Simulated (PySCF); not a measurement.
# H₈OSeSi₃: core binding energies at several levels of theory

How much do the core binding energies of H₈OSeSi₃ (`[SiH3]O[SiH2][Se][SiH3]`) depend on the level of theory, and what does each level cost?

Computed with PySCF 2.14.0, with density-fitted response routines of our own, on a single molecule in the gas phase. Atoms are numbered from 0 throughout.

### Step 1. The molecule as given

13 atoms, charge 0, multiplicity 1; geometry from: GFN2-xTB. The atoms were then displaced at random by about 0.01 Å, so the start is not that level's minimum.

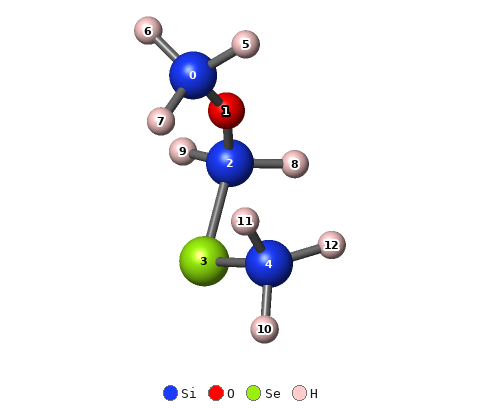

The starting geometry (silicon blue, oxygen red, selenium green, hydrogen pink), atoms numbered; sticks join atoms by distance.

### Step 2. Relaxing the molecule at PBE0-D3(BJ)/def2-SVP

Job settings and geometry (Å):

```
{"job": {"xc": "PBE0", "basis": "def2-SVP", "d3": "d3bj", "grid": 1, "shake": 0.01, "kind": "geom"}, "charge": 0, "multiplicity": 1}
Si    -2.067280     0.715870    -0.248500
O     -1.181860    -0.611280    -0.271500
Si    -0.220020    -1.700250     0.393370
Se     1.523470    -0.645620     1.510730
Si     2.251970     0.763600    -0.112450
H     -2.170210     1.095430    -1.669570
H     -3.359080     0.366760     0.340050
H     -1.390830     1.766780     0.537530
H      0.327280    -2.438230    -0.710620
H     -0.917300    -2.461100     1.421630
H      3.514790     1.251190     0.432810
H      1.299080     1.853290    -0.283490
H      2.395830     0.026700    -1.350310
```

Command:

```
$ OMP_NUM_THREADS=1 python probes_run.py task.json out
```

The driver reads the jobs from task.json and runs them one after another.

Output:

```text
step   0  E = -3348.81596022  max force = 0.030435
step   1  E = -3348.82745864  max force = 0.005177
step   2  E = -3348.82773271  max force = 0.001629
step   3  E = -3348.82783999  max force = 0.001346
step   4  E = -3348.82790387  max force = 0.001791
step   5  E = -3348.82797997  max force = 0.002413
step   6  E = -3348.82803018  max force = 0.001738
step   7  E = -3348.82805995  max force = 0.000680
step   8  E = -3348.82805971  max force = 0.000628
step   9  E = -3348.82805917  max force = 0.000439
optimisation converged
```

It took 1.9 min on 1 thread of Arm Neoverse V1, shared host; peak memory 0.58 GiB.

Relaxation path:

```csv
step,energy from step 0 (eV),largest force component (eV/Å)
0,0.0000,1.5650
1,-0.3129,0.2662
2,-0.3203,0.0838
3,-0.3233,0.0692
4,-0.3250,0.0921
5,-0.3271,0.1241
6,-0.3284,0.0894
7,-0.3293,0.0350
8,-0.3292,0.0323
9,-0.3292,0.0226
```

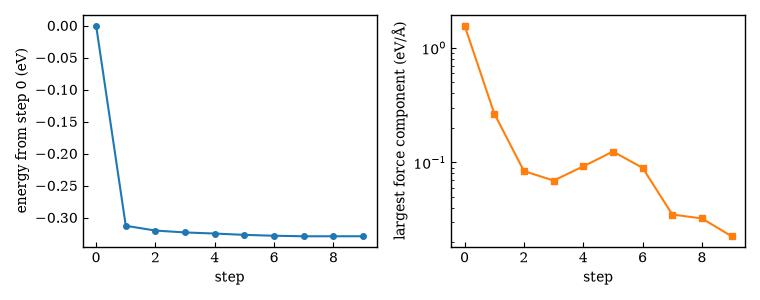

Energy and force, step by step.

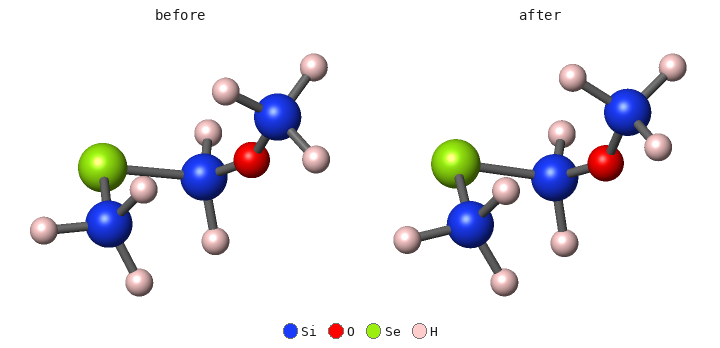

The geometry before (left) and after (right).

Close pairs (by a distance rule), those that changed most:

```csv
bond,before (Å),after (Å),change (Å)
Si0–O1,1.596,1.666,+0.070
O1–Si2,1.598,1.654,+0.056
Si2–H8,1.436,1.487,+0.050
Si4–H12,1.448,1.493,+0.045
Si2–Se3,2.324,2.282,-0.041
Si4–H11,1.458,1.493,+0.035
Si2–H9,1.457,1.491,+0.034
Si4–H10,1.459,1.490,+0.031
```

The next job starts from the end point, and lists it.

```csv
at the end point,value
point group (found at 0.08 Å tolerance),C1
"rotational constants (GHz, main isotopes)","2.168, 0.933, 0.775"
dipole moment (D),0.77
```

### Step 3. X-ray photoelectron lines: SCAN, X2C

Job settings and geometry (Å):

```
{"job": {"kind": "xps"}, "charge": 0, "multiplicity": 1}
Si    -2.023330     0.785296    -0.147683
O     -1.110426    -0.592590    -0.353737
Si    -0.127053    -1.686170     0.402177
Se     1.520589    -0.622360     1.569760
Si     2.148738     0.679710    -0.205049
H     -2.052069     1.515391    -1.445521
H     -3.412023     0.406989     0.246711
H     -1.423980     1.649596     0.911304
H      0.457708    -2.545753    -0.660606
H     -0.872630    -2.496361     1.407127
H      3.494229     1.226847     0.128673
H      1.193048     1.807116    -0.415531
H      2.213912    -0.144667    -1.447827
```

Method: delta-SCF UKS SCAN, pcX-2 on the ionised atom, pcseg-1 elsewhere, spin-free X2C.

Output:

```text
ground state, core basis on atom 0 (Si), 177 functions
  cycle   1  E = -3373.68936167  |g| = 7.43e-01
  cycle   2  E = -3373.32768657  |g| = 1.53e+00
  cycle   3  E = -3373.79313160  |g| = 1.63e-01
  cycle   4  E = -3373.79845808  |g| = 8.06e-02
  cycle   5  E = -3373.80073252  |g| = 1.14e-02
  cycle   6  E = -3373.80077194  |g| = 2.93e-03
  cycle   7  E = -3373.80077769  |g| = 7.08e-04
  cycle   8  E = -3373.80077634  |g| = 1.51e-04
  E(ground) = -3373.86744307 Eh
hole in Si 1s of atom 0
  cycle   1  E = -3304.84512190  |g| = 4.35e+00
  cycle   2  E = -3303.56066327  |g| = 2.43e+00
  cycle   3  E = -3300.31769975  |g| = 2.43e+00
  cycle   4  E = -3305.71666015  |g| = 6.11e-01
  cycle   5  E = -3305.76666259  |g| = 5.68e-01
  cycle   6  E = -3305.88868302  |g| = 1.03e-01
  cycle   7  E = -3305.89501682  |g| = 3.02e-02
  cycle   8  E = -3305.89549758  |g| = 1.24e-02
  cycle   9  E = -3305.89559883  |g| = 4.98e-03
  cycle  10  E = -3305.89561510  |g| = 1.11e-03
  cycle  11  E = -3305.89561349  |g| = 2.73e-04
  E(ion) = -3305.97037356 Eh   <S^2> = 0.7523   hole on atom = 1.000   binding energy = 1847.573 eV
hole in Si 2p of atom 0
  cycle   1  E = -3369.50578468  |g| = 1.23e+00
  cycle   2  E = -3368.10101891  |g| = 1.51e+00
  cycle   3  E = -3369.47931823  |g| = 6.95e-01
  cycle   4  E = -3369.79571070  |g| = 2.11e-01
  cycle   5  E = -3369.80680584  |g| = 2.04e-01
  cycle   6  E = -3369.82360025  |g| = 3.64e-02
  cycle   7  E = -3369.82431280  |g| = 1.23e-02
  cycle   8  E = -3369.82441437  |g| = 3.89e-03
  cycle   9  E = -3369.82442352  |g| = 7.27e-04
  cycle  10  E = -3369.82442239  |g| = 2.48e-04
  E(ion) = -3369.90183136 Eh   <S^2> = 0.7515   hole on atom = 1.003   binding energy = 107.910 eV
  2p3/2 = 107.659 eV   2p1/2 = 108.285 eV
ground state, core basis on atom 1 (O), 166 functions
  cycle   1  E = -3373.73624504  |g| = 1.14e-01
  cycle   2  E = -3373.73334105  |g| = 1.44e-01
  cycle   3  E = -3373.73670649  |g| = 5.18e-02
  cycle   4  E = -3373.73717732  |g| = 5.28e-03
  cycle   5  E = -3373.73718871  |g| = 1.17e-03
  cycle   6  E = -3373.73718907  |g| = 2.70e-04
  E(ground) = -3373.84174485 Eh
hole in O 1s of atom 1
  cycle   1  E = -3353.12565814  |g| = 2.23e+00
  cycle   2  E = -3352.26513855  |g| = 2.35e+00
  cycle   3  E = -3353.79460466  |g| = 5.59e-01
  cycle   4  E = -3353.82757023  |g| = 4.27e-01
  cycle   5  E = -3353.96427890  |g| = 7.64e-02
  cycle   6  E = -3353.96759225  |g| = 1.35e-02
  cycle   7  E = -3353.96770376  |g| = 5.13e-03
  cycle   8  E = -3353.96771870  |g| = 1.54e-03
  cycle   9  E = -3353.96772307  |g| = 6.46e-04
  cycle  10  E = -3353.96772141  |g| = 1.84e-04
  E(ion) = -3354.07218095 Eh   <S^2> = 0.7622   hole on atom = 1.000   binding energy = 537.957 eV
ground state, core basis on atom 2 (Si), 177 functions
  cycle   1  E = -3373.80006205  |g| = 3.09e-01
  cycle   2  E = -3373.79419715  |g| = 2.13e-01
  cycle   3  E = -3373.79542308  |g| = 1.91e-01
  cycle   4  E = -3373.80234436  |g| = 1.96e-02
  cycle   5  E = -3373.80241816  |g| = 5.23e-03
  cycle   6  E = -3373.80242759  |g| = 6.50e-04
  cycle   7  E = -3373.80242740  |g| = 2.54e-04
  E(ground) = -3373.86867578 Eh
hole in Si 1s of atom 2
  cycle   1  E = -3304.82750276  |g| = 4.35e+00
  cycle   2  E = -3303.94107008  |g| = 2.50e+00
  cycle   3  E = -3304.71170948  |g| = 1.24e+00
  cycle   4  E = -3305.76437608  |g| = 4.54e-01
  cycle   5  E = -3305.83681169  |g| = 3.57e-01
  cycle   6  E = -3305.88827092  |g| = 1.06e-01
  cycle   7  E = -3305.89286969  |g| = 2.38e-02
  cycle   8  E = -3305.89325540  |g| = 7.23e-03
  cycle   9  E = -3305.89329208  |g| = 1.91e-03
  cycle  10  E = -3305.89329222  |g| = 6.99e-04
  cycle  11  E = -3305.89329388  |g| = 3.27e-04
  E(ion) = -3305.96796273 Eh   <S^2> = 0.7528   hole on atom = 1.000   binding energy = 1847.673 eV
hole in Si 2p of atom 2
  cycle   1  E = -3369.49341659  |g| = 1.24e+00
  cycle   2  E = -3368.74594275  |g| = 1.50e+00
  cycle   3  E = -3369.63403119  |g| = 5.01e-01
  cycle   4  E = -3369.80920960  |g| = 1.68e-01
  cycle   5  E = -3369.82077753  |g| = 1.21e-01
  cycle   6  E = -3369.82699835  |g| = 3.06e-02
  cycle   7  E = -3369.82741097  |g| = 6.87e-03
  cycle   8  E = -3369.82744097  |g| = 2.52e-03
  cycle   9  E = -3369.82744430  |g| = 6.24e-04
  cycle  10  E = -3369.82744490  |g| = 2.25e-04
  E(ion) = -3369.90491464 Eh   <S^2> = 0.7520   hole on atom = 1.003   binding energy = 107.859 eV
  2p3/2 = 107.686 eV   2p1/2 = 108.313 eV
ground state, core basis on atom 4 (Si), 177 functions
  cycle   1  E = -3373.79335655  |g| = 2.88e-01
  cycle   2  E = -3373.79338372  |g| = 4.40e-02
  cycle   3  E = -3373.79321568  |g| = 4.46e-02
  cycle   4  E = -3373.79363080  |g| = 1.22e-02
  cycle   5  E = -3373.79366448  |g| = 2.62e-03
  cycle   6  E = -3373.79366379  |g| = 4.44e-04
  E(ground) = -3373.86007511 Eh
hole in Si 1s of atom 4
  cycle   1  E = -3304.84035912  |g| = 4.35e+00
  cycle   2  E = -3304.34345115  |g| = 2.35e+00
  cycle   3  E = -3305.05792398  |g| = 1.02e+00
  cycle   4  E = -3305.77579199  |g| = 4.32e-01
  cycle   5  E = -3305.90081623  |g| = 1.16e-01
  cycle   6  E = -3305.90815472  |g| = 5.02e-02
  cycle   7  E = -3305.90982049  |g| = 1.74e-02
  cycle   8  E = -3305.90998896  |g| = 7.22e-03
  cycle   9  E = -3305.91000908  |g| = 2.73e-03
  cycle  10  E = -3305.91001234  |g| = 7.19e-04
  cycle  11  E = -3305.91001055  |g| = 3.34e-04
  E(ion) = -3305.98455158 Eh   <S^2> = 0.7528   hole on atom = 1.000   binding energy = 1846.987 eV
hole in Si 2p of atom 4
  cycle   1  E = -3369.49944818  |g| = 1.23e+00
  cycle   2  E = -3369.02699830  |g| = 1.32e+00
  cycle   3  E = -3369.69698750  |g| = 4.14e-01
  cycle   4  E = -3369.82093172  |g| = 1.37e-01
  cycle   5  E = -3369.83306653  |g| = 4.88e-02
  cycle   6  E = -3369.83442177  |g| = 2.36e-02
  cycle   7  E = -3369.83465903  |g| = 7.21e-03
  cycle   8  E = -3369.83468305  |g| = 2.29e-03
  cycle   9  E = -3369.83468619  |g| = 5.51e-04
  cycle  10  E = -3369.83468656  |g| = 3.02e-04
  E(ion) = -3369.91237034 Eh   <S^2> = 0.7534   hole on atom = 1.003   binding energy = 107.423 eV
  2p3/2 = 107.179 eV   2p1/2 = 107.803 eV
```

It took 57 s on 1 thread of Arm Neoverse V1, shared host; peak memory 0.64 GiB.

The holes in one table. −ε is the ground-state orbital energy:

```csv
hole,stands for,environment,ΔSCF (eV; 2p as the shell's mean),−ε (eV),⟨S²⟩
Si1s on Si0,Si0,"silicon bonded to O, 3 H",1847.57,1794.2,0.752
Si2p on Si0,Si0,"silicon bonded to O, 3 H",107.87,96.9,0.751
O1s on O1,O1,oxygen bonded to 2 Si,537.96,516.8,0.762
Si1s on Si2,Si2,"silicon bonded to O, Se, 2 H",1847.67,1794.7,0.753
Si2p on Si2,Si2,"silicon bonded to O, Se, 2 H",107.89,97.4,0.752
Si1s on Si4,Si4,"silicon bonded to Se, 3 H",1846.99,1794.1,0.753
Si2p on Si4,Si4,"silicon bonded to Se, 3 H",107.39,96.9,0.753
```

With the spin-orbit splitting: Si0 2p3/2 107.66, 2p1/2 108.28 eV; Si2 2p3/2 107.69, 2p1/2 108.31 eV; Si4 2p3/2 107.18, 2p1/2 107.80 eV. The table gives each 2p level as the mean over the whole 2p shell (two parts 2p3/2, one part 2p1/2), which differs a little from the single hole in the log.

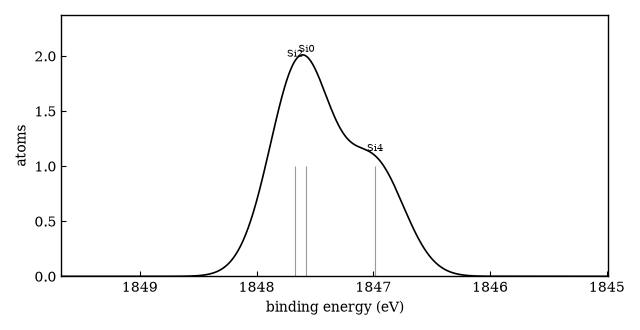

The Si1s photoelectron lines, weighted by the number of atoms. Lines are broadened to a width of 0.60 eV (Gaussian).

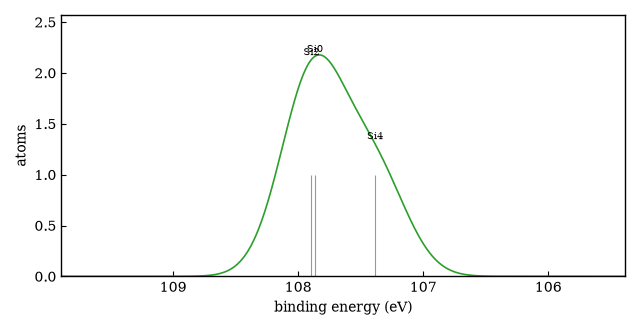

The Si2p photoelectron lines, weighted by the number of atoms. Lines are broadened to a width of 0.60 eV (Gaussian).

### Step 4. X-ray photoelectron lines: B3LYP, X2C

The job, as its differences from that of step 3:

```diff
@@ -1,2 +1,2 @@
-{"job": {"kind": "xps"}, "charge": 0, "multiplicity": 1}
+{"job": {"kind": "xps", "xc": "B3LYP"}, "charge": 0, "multiplicity": 1}
 Si    -2.023330     0.785296    -0.147683
```

Method: delta-SCF UKS B3LYP, pcX-2 on the ionised atom, pcseg-1 elsewhere, spin-free X2C.

Output:

```text
ground state, core basis on atom 0 (Si), 177 functions
  cycle   1  E = -3373.69007621  |g| = 7.51e-01
  cycle   2  E = -3373.42921441  |g| = 1.37e+00
  cycle   3  E = -3373.79735956  |g| = 1.23e-01
  cycle   4  E = -3373.80073834  |g| = 5.40e-02
  cycle   5  E = -3373.80175335  |g| = 6.85e-03
  cycle   6  E = -3373.80176694  |g| = 1.24e-03
  cycle   7  E = -3373.80176783  |g| = 2.52e-04
  E(ground) = -3373.80532934 Eh
hole in Si 1s of atom 0
  cycle   1  E = -3304.88559998  |g| = 4.39e+00
  cycle   2  E = -3303.83573278  |g| = 2.34e+00
  cycle   3  E = -3302.36289165  |g| = 2.06e+00
  cycle   4  E = -3305.82813266  |g| = 5.24e-01
  cycle   5  E = -3305.87048146  |g| = 4.61e-01
  cycle   6  E = -3305.95050738  |g| = 6.48e-02
  cycle   7  E = -3305.95323423  |g| = 1.67e-02
  cycle   8  E = -3305.95340630  |g| = 5.70e-03
  cycle   9  E = -3305.95342941  |g| = 1.50e-03
  cycle  10  E = -3305.95343078  |g| = 3.03e-04
  E(ion) = -3305.95699602 Eh   <S^2> = 0.7517   hole on atom = 1.000   binding energy = 1846.247 eV
hole in Si 2p of atom 0
  cycle   1  E = -3369.51656382  |g| = 1.22e+00
  cycle   2  E = -3368.30534807  |g| = 1.44e+00
  cycle   3  E = -3369.57472634  |g| = 6.02e-01
  cycle   4  E = -3369.81605561  |g| = 1.75e-01
  cycle   5  E = -3369.82674961  |g| = 1.59e-01
  cycle   6  E = -3369.83681787  |g| = 2.67e-02
  cycle   7  E = -3369.83718796  |g| = 7.38e-03
  cycle   8  E = -3369.83722255  |g| = 2.21e-03
  cycle   9  E = -3369.83722766  |g| = 3.70e-04
  E(ion) = -3369.84078011 Eh   <S^2> = 0.7518   hole on atom = 1.002   binding energy = 107.881 eV
  2p3/2 = 107.632 eV   2p1/2 = 108.253 eV
ground state, core basis on atom 1 (O), 166 functions
  cycle   1  E = -3373.76245226  |g| = 7.32e-02
  cycle   2  E = -3373.76194346  |g| = 6.67e-02
  cycle   3  E = -3373.76253870  |g| = 3.70e-02
  cycle   4  E = -3373.76276980  |g| = 3.15e-03
  cycle   5  E = -3373.76277469  |g| = 4.44e-04
  E(ground) = -3373.76635897 Eh
hole in O 1s of atom 1
  cycle   1  E = -3353.16796349  |g| = 2.25e+00
  cycle   2  E = -3352.64145252  |g| = 2.24e+00
  cycle   3  E = -3353.93381914  |g| = 3.85e-01
  cycle   4  E = -3353.96410997  |g| = 2.33e-01
  cycle   5  E = -3354.00387408  |g| = 3.76e-02
  cycle   6  E = -3354.00465542  |g| = 4.40e-03
  cycle   7  E = -3354.00466582  |g| = 1.73e-03
  cycle   8  E = -3354.00466855  |g| = 3.75e-04
  E(ion) = -3354.00812180 Eh   <S^2> = 0.7568   hole on atom = 1.000   binding energy = 537.649 eV
ground state, core basis on atom 2 (Si), 177 functions
  cycle   1  E = -3373.80173211  |g| = 1.81e-01
  cycle   2  E = -3373.80017040  |g| = 1.25e-01
  cycle   3  E = -3373.80142133  |g| = 8.76e-02
  cycle   4  E = -3373.80281541  |g| = 1.25e-02
  cycle   5  E = -3373.80284638  |g| = 2.56e-03
  cycle   6  E = -3373.80284429  |g| = 1.92e-04
  E(ground) = -3373.80653603 Eh
hole in Si 1s of atom 2
  cycle   1  E = -3304.86735180  |g| = 4.39e+00
  cycle   2  E = -3304.54105498  |g| = 2.31e+00
  cycle   3  E = -3305.23811005  |g| = 9.93e-01
  cycle   4  E = -3305.85304238  |g| = 3.76e-01
  cycle   5  E = -3305.94163273  |g| = 1.52e-01
  cycle   6  E = -3305.95006781  |g| = 7.97e-02
  cycle   7  E = -3305.95245391  |g| = 1.23e-02
  cycle   8  E = -3305.95254882  |g| = 2.84e-03
  cycle   9  E = -3305.95255262  |g| = 6.35e-04
  cycle  10  E = -3305.95255219  |g| = 1.96e-04
  E(ion) = -3305.95625460 Eh   <S^2> = 0.7519   hole on atom = 1.000   binding energy = 1846.300 eV
hole in Si 2p of atom 2
  cycle   1  E = -3369.50278671  |g| = 1.23e+00
  cycle   2  E = -3369.13411275  |g| = 1.28e+00
  cycle   3  E = -3369.73835434  |g| = 3.71e-01
  cycle   4  E = -3369.83384963  |g| = 1.01e-01
  cycle   5  E = -3369.83964959  |g| = 5.19e-02
  cycle   6  E = -3369.84080643  |g| = 1.68e-02
  cycle   7  E = -3369.84092518  |g| = 2.35e-03
  cycle   8  E = -3369.84092746  |g| = 7.69e-04
  cycle   9  E = -3369.84092888  |g| = 2.33e-04
  E(ion) = -3369.84464196 Eh   <S^2> = 0.7522   hole on atom = 1.002   binding energy = 107.809 eV
  2p3/2 = 107.643 eV   2p1/2 = 108.266 eV
ground state, core basis on atom 4 (Si), 177 functions
  cycle   1  E = -3373.79398544  |g| = 1.65e-01
  cycle   2  E = -3373.79406019  |g| = 4.05e-02
  cycle   3  E = -3373.79409193  |g| = 2.94e-02
  cycle   4  E = -3373.79426780  |g| = 8.52e-03
  cycle   5  E = -3373.79427925  |g| = 1.79e-03
  cycle   6  E = -3373.79428171  |g| = 2.09e-04
  E(ground) = -3373.79810048 Eh
hole in Si 1s of atom 4
  cycle   1  E = -3304.88063812  |g| = 4.39e+00
  cycle   2  E = -3304.90863204  |g| = 2.15e+00
  cycle   3  E = -3305.48828814  |g| = 8.22e-01
  cycle   4  E = -3305.87806190  |g| = 3.55e-01
  cycle   5  E = -3305.96619762  |g| = 8.42e-02
  cycle   6  E = -3305.96871425  |g| = 5.70e-02
  cycle   7  E = -3305.96997578  |g| = 1.18e-02
  cycle   8  E = -3305.97004623  |g| = 2.34e-03
  cycle   9  E = -3305.97005088  |g| = 4.00e-04
  E(ion) = -3305.97393271 Eh   <S^2> = 0.7520   hole on atom = 1.000   binding energy = 1845.590 eV
hole in Si 2p of atom 4
  cycle   1  E = -3369.50956409  |g| = 1.23e+00
  cycle   2  E = -3369.30616301  |g| = 1.15e+00
  cycle   3  E = -3369.77767491  |g| = 3.05e-01
  cycle   4  E = -3369.84316990  |g| = 9.27e-02
  cycle   5  E = -3369.84850781  |g| = 3.77e-02
  cycle   6  E = -3369.84914266  |g| = 1.20e-02
  cycle   7  E = -3369.84920033  |g| = 2.06e-03
  cycle   8  E = -3369.84920439  |g| = 7.28e-04
  cycle   9  E = -3369.84920478  |g| = 1.95e-04
  E(ion) = -3369.85307154 Eh   <S^2> = 0.7535   hole on atom = 1.002   binding energy = 107.350 eV
  2p3/2 = 107.101 eV   2p1/2 = 107.721 eV
```

Run time: 1.7 min. Hardware: 1 thread of Arm Neoverse V1, shared host; peak memory 0.78 GiB.

The holes in one table. −ε is the ground-state orbital energy:

```csv
hole,stands for,environment,ΔSCF (eV; 2p as the shell's mean),−ε (eV),⟨S²⟩
Si1s on Si0,Si0,"silicon bonded to O, 3 H",1846.25,1803.7,0.752
Si2p on Si0,Si0,"silicon bonded to O, 3 H",107.84,99.5,0.752
O1s on O1,O1,oxygen bonded to 2 Si,537.65,521.0,0.757
Si1s on Si2,Si2,"silicon bonded to O, Se, 2 H",1846.30,1804.2,0.752
Si2p on Si2,Si2,"silicon bonded to O, Se, 2 H",107.85,99.9,0.752
Si1s on Si4,Si4,"silicon bonded to Se, 3 H",1845.59,1803.6,0.752
Si2p on Si4,Si4,"silicon bonded to Se, 3 H",107.31,99.5,0.753
```

With the spin-orbit splitting: Si0 2p3/2 107.63, 2p1/2 108.25 eV; Si2 2p3/2 107.64, 2p1/2 108.27 eV; Si4 2p3/2 107.10, 2p1/2 107.72 eV. The table gives each 2p level as the mean over the whole 2p shell (two parts 2p3/2, one part 2p1/2), which differs a little from the single hole in the log.

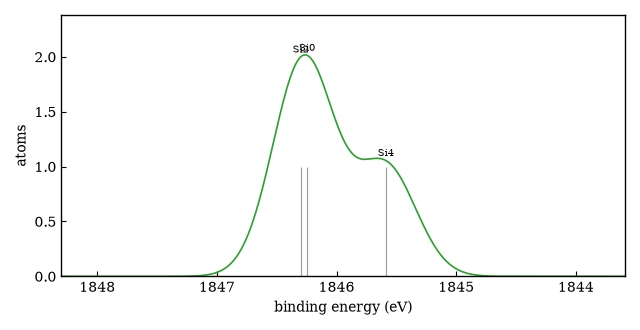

The Si1s photoelectron lines, weighted by the number of atoms. Lines are broadened to a width of 0.60 eV (Gaussian).

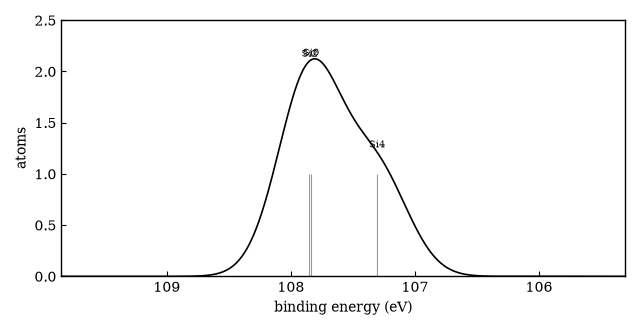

The Si2p photoelectron lines, weighted by the number of atoms. Lines are broadened to a width of 0.60 eV (Gaussian).

[end of part 1 of 4]
